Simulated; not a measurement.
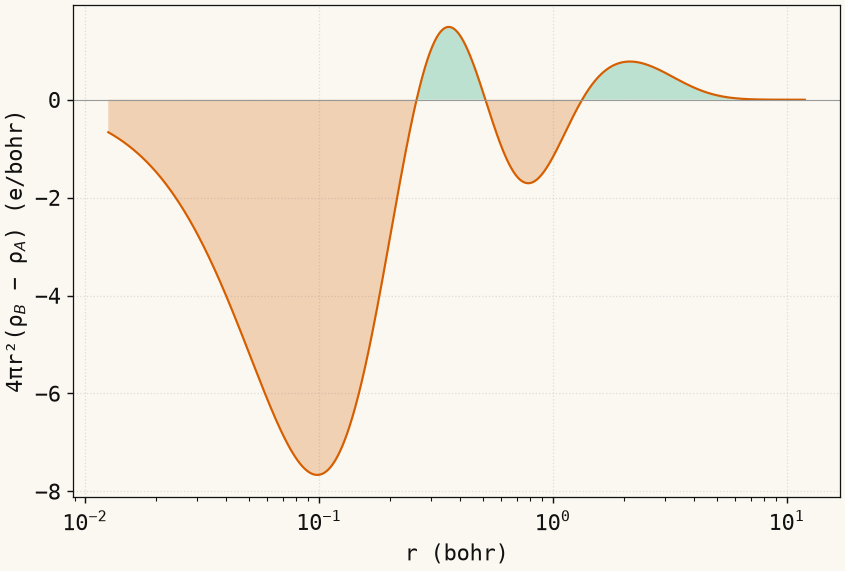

Two nuclei with the same 4 electrons, [He] 2s2, were computed: Be; F⁵⁺. Method: non-relativistic Kohn-Sham, LDA (Slater exchange, Perdew-Wang correlation), spin-polarised, spherical densities, point nucleus; computed with the in-house radial solver.

The plot shows the radial density of run B less that of run A; on the logarithmic r axis, areas aren't charges.

Q: Assign A and B and describe the change of the density.

Answer: A is F⁵⁺; B is Be. B holds 1.9 electrons more than A where the difference is positive (most at r = 0.36 bohr) and 1.9 electrons fewer where it is negative (most at r = 0.098 bohr), with no net change. The larger nuclear charge draws every shell in.

Run times: of two timed runs behind this, the shorter needed 0.54 s of wall time and the longer 2.8 s, on one thread (processor not recorded).
